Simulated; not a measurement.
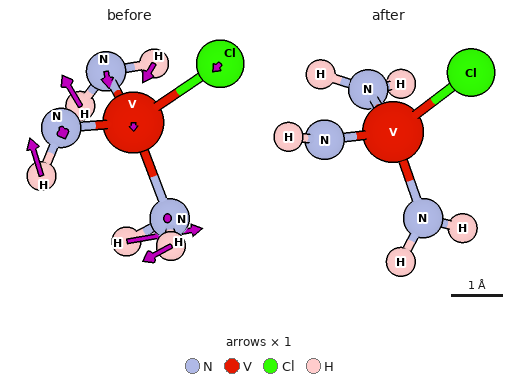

The structure of VN3H5Cl (coarse preliminary run) before (left) and after (right) a relaxation, at one scale. The purple arrows give the displacements, at their true length.

Style: ball-and-stick. Shown from a free direction.

The start comes from a force field.

Level of theory: RKS PBE-D4/def2-SVP.

The input:
```yaml
crystal:
  periodic: [false, false, false]
  atoms:
    - {symbol: N, position_ang: [-1.766200, 0.484200, -0.665800]}
    - {symbol: V, position_ang: [-0.064700, -0.034700, -0.577500]}
    - {symbol: N, position_ang: [-0.036000, -1.986600, 0.021600]}
    - {symbol: N, position_ang: [1.026900, 1.145100, 0.768000]}
    - {symbol: Cl, position_ang: [0.944100, 0.150700, -2.697500]}
    - {symbol: H, position_ang: [-2.135400, 1.335300, -0.102600]}
    - {symbol: H, position_ang: [-0.182400, -1.984600, 1.063300]}
    - {symbol: H, position_ang: [1.024700, -2.288100, -0.077700]}
    - {symbol: H, position_ang: [0.772000, 2.144400, 0.548300]}
    - {symbol: H, position_ang: [0.500200, 0.983300, 1.722800]}
basis:
  gaussian: {orbitals: def2-SVP}
hamiltonian: {xc: pbe, dispersion: d4}
relax: {f_tol: 0.03, max_steps: 200}
```

Launched with:
```bash
dft run in.yaml --threads 4 --pin off --events-out ev --progress --plain --max-ram 10444MiB
```

Question: What changed between the two?

Answer: The largest move after the best rigid fit is that of H10, 1.56 Å. Largest moves by element: H 1.56 Å, N 0.38 Å, Cl 0.26 Å, V 0.19 Å. Near-neighbour distances that change, for instance: V2–N4 2.096 → 1.834 Å, V2–N3 2.042 → 1.833 Å, N1–V2 1.781 → 1.617 Å, V2–Cl5 2.355 → 2.211 Å. Bond angles that change, for instance: V2–N1–H6 121.9° → 164.1°, V2–N4–H9 105.9° → 127.0°, V2–N3–H7 106.7° → 127.0°. The energy falls by 239.9 kJ/mol in 16 accepted moves (17 points after the start). Largest force component: 3.6 eV/Å at the start, 0.0064 eV/Å at the end. The line search rejected the trial step at point 13 of the run, counted from 0. The run took 25 s on 4 threads of Intel Xeon Platinum 8488C, with other jobs on the host.
